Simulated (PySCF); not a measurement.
**C$_{2}$H$_{4}$F$_{3}$Si (doublet): density, localisation and related maps**

```yaml
atoms:
  - { symbol: F, position_ang: [-0.9790, 1.4908, 0.1986] }
  - { symbol: C, position_ang: [-1.0122, 0.1542, 0.3498] }
  - { symbol: F, position_ang: [-0.7178, -0.0806, 1.6416] }
  - { symbol: F, position_ang: [-2.3027, -0.2015, 0.1961] }
  - { symbol: C, position_ang: [-0.0834, -0.5525, -0.5878] }
  - { symbol: Si, position_ang: [1.7045, 0.0479, -0.2605] }
  - { symbol: H, position_ang: [-0.1964, -1.6226, -0.4175] }
  - { symbol: H, position_ang: [-0.4117, -0.3338, -1.6032] }
  - { symbol: H, position_ang: [1.8530, 1.4533, -0.6033] }
  - { symbol: H, position_ang: [2.1545, -0.3505, 1.0637] }
```

Geometry: GFN2-xTB.

These are results of UKS B3LYP, pcH-1 on C F H Si, non-relativistic, mean-field spin-orbit, GIAO (PySCF), not measurements.

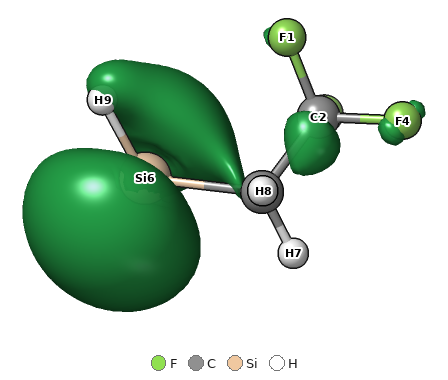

Figure 1. Isosurface of the spin density (α minus β) at +0.015 e/Å³ (green), seen at a tilt.

**Where is the unpaired spin?**

The unpaired spin (1 electron) lies mostly on Si6 (about 0.8), in electrons by Hirshfeld's partition.

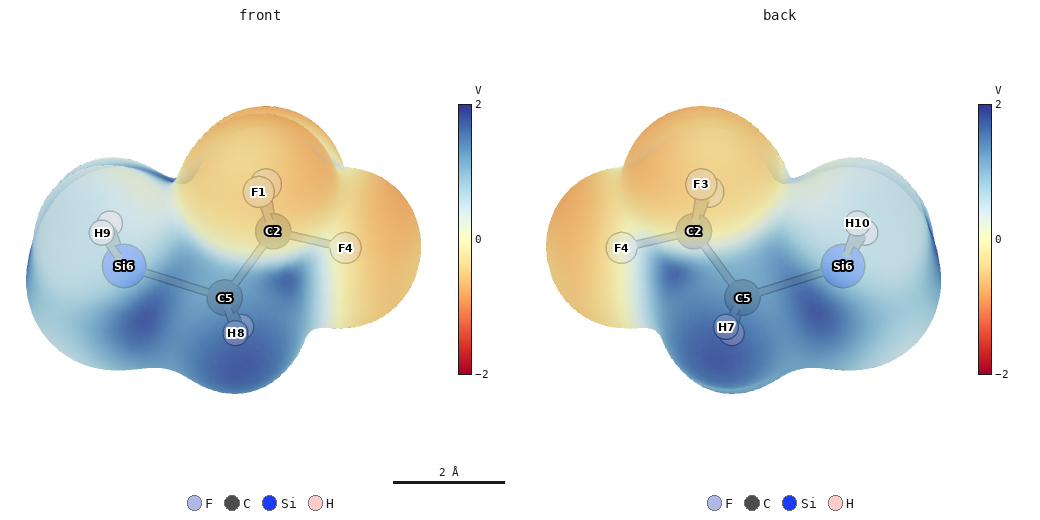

Figure 2. The electrostatic potential painted on the density surface at 0.004 e/bohr³, seen from the front and from behind; red is negative and blue positive.

**Describe the electrostatic potential map.**

The most negative region (about −0.7 V) lies over F1, F3 and F4, the most positive (about +1.8 V) over Si6 and H7.

The PySCF run behind this (10 atoms in its input) took 33 s of wall time on one thread of Arm Neoverse V2, with a peak memory of 0.69 GiB. The host was shared with other jobs, which can slow a run.
